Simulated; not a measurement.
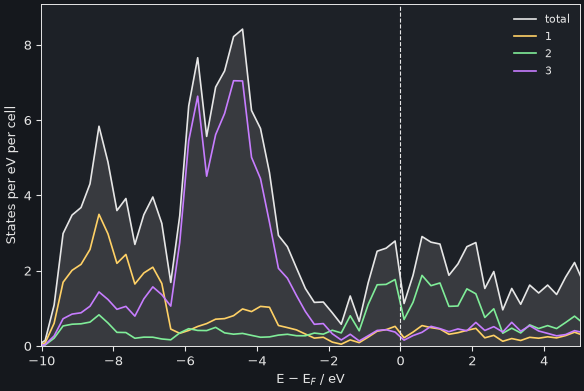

Density of states. Energies are counted from the Fermi level. The partial curves are projected on Löwdin-orthogonalised atomic shells.

Calculation on Ag$_{2}$WO$_{2}$, space group P1, 5 atoms in the cell; a = 3.04 Å, b = 4.39 Å, c = 5.54 Å, α = 67.29°, β = 74.56°, γ = 87.32°.

DFT with r2SCAN, PAW plane waves, spin-orbit coupling, 6×5×4 k mesh, 500 eV cutoff.

The numbered curves are projections. Which is which? The candidates: Ag, O, W.

Answer. 1 is O; 2 is W; 3 is Ag.

What is the density of states at the Fermi level?

Answer. It is a metal. The density of states at the Fermi level isn't well fixed here: it changes fast, and within 0.3 eV it runs from 1.1 to 2.8 per eV and cell.

The run is magnetic, with a net spin moment of 1.9 μB a cell, so time reversal doesn't pair the spinor levels. The structure was built from a prototype or by substitution, so it need not be a known phase. The atoms aren't at rest in this cell (largest force 6.0 eV/Å), so the relaxed material can differ. The cell is at 21 GPa in this functional.

The run behind this (5 atoms in its input) took 4.3 min of wall time on 2 threads of Arm Neoverse V2, with a peak memory of 1.6 GiB. Launch command: `dft run input.yaml --threads 2 --pin off --max-ram 5120MiB --backend cpu --events-out ev --progress --plain --runs-dir out`. The host was shared with other jobs. The program was a development build.
